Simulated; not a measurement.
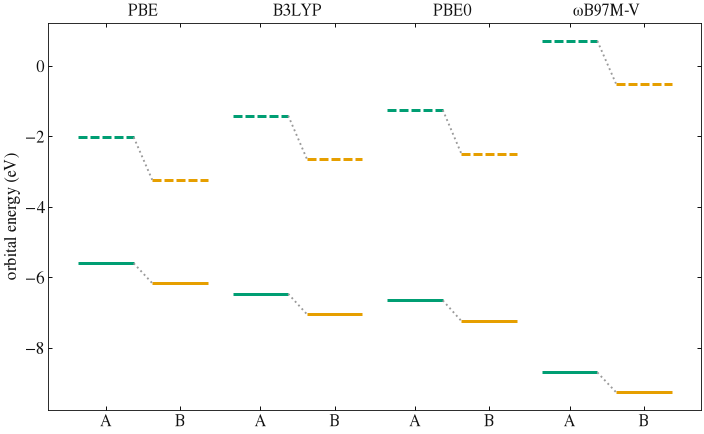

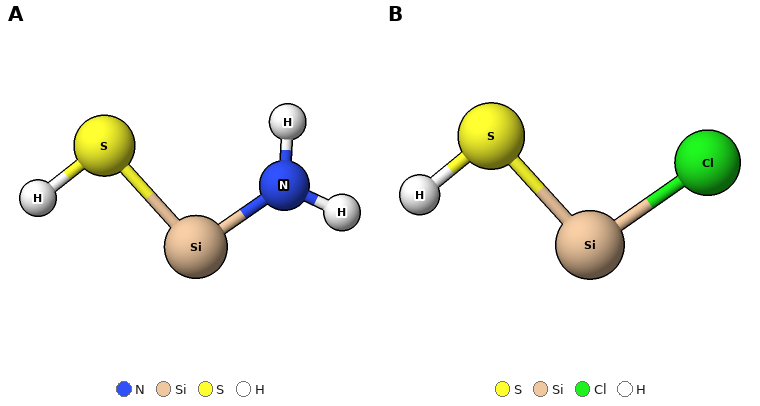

One change: A, SiNH₃S (SMILES N[Si]S), becomes B, SiHSCl (SMILES S[Si]Cl). NH₂ on Si is replaced by Cl. HOMO (solid) and LUMO (dashed) computed in def2-TZVPP at PBE0-D4/def2-TZVP geometries, both minima by their frequencies, gas phase. Empty levels above zero depend strongly on the basis.

Q: What does the change do to HOMO and LUMO?

A: PBE: the HOMO falls by 0.57 eV, the LUMO falls by 1.21 eV, and the separation goes from 3.58 to 2.93 eV. B3LYP: the HOMO falls by 0.57 eV, the LUMO falls by 1.22 eV, and the separation goes from 5.06 to 4.41 eV. PBE0: the HOMO falls by 0.58 eV, the LUMO falls by 1.24 eV, and the separation goes from 5.40 to 4.75 eV. ωB97M-V: the HOMO falls by 0.56 eV, the LUMO falls by 1.21 eV, and the separation goes from 9.41 to 8.76 eV.

Q: Do the functionals agree on the effect?

A: They agree on the direction for both levels; the HOMO shift lies between −0.58 and −0.56 eV and the LUMO shift between −1.24 and −1.21 eV, while the separations themselves differ by up to 5.8 eV between functionals.
